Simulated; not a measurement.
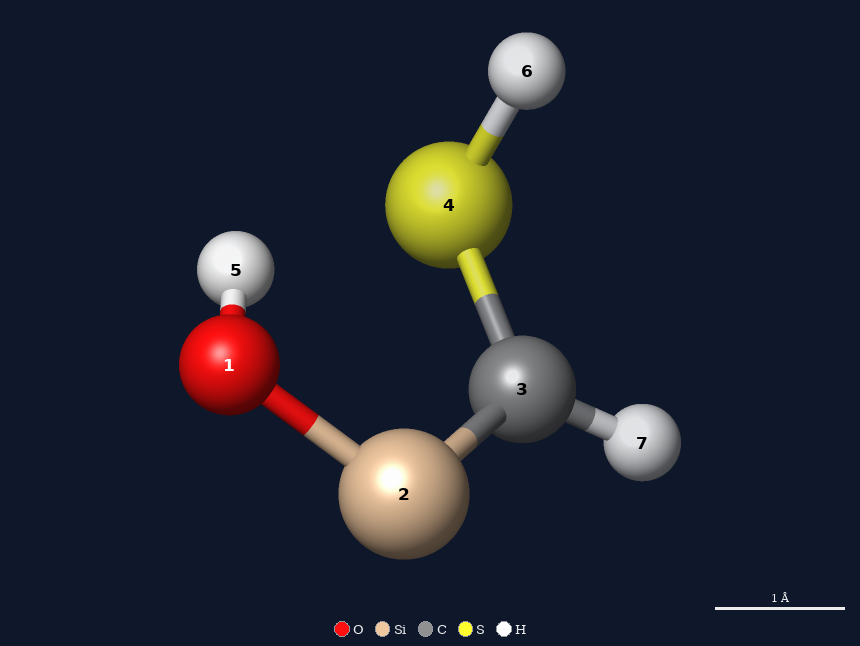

The view is orthographic, and the bar gives the scale. Charge −1, singlet. The computed structure is the end point of a PBE0-D4/def2-TZVPD optimisation. No frequency run is at hand to confirm it as a minimum.

Reconstruct the coordinates (Å) as seen: x to the right, y up, z towards the viewer, origin at the mean of the atomic positions.

```xyz
7
CH3OSSi
O   -1.55  -0.35   1.20
Si  -0.20  -1.35   0.97
C    0.72  -0.54  -0.32
S    0.15   0.89  -1.18
H   -1.51   0.39   0.57
H    0.75   1.93  -0.54
H    1.65  -0.95  -0.71
```

A run of the PBE0-D4/def2-TZVPD calculation behind this (7 atoms in its input) needed 63 s on 2 threads of Intel Xeon Platinum 8259CL. The host was shared, so the time is rough. The program was a development build.
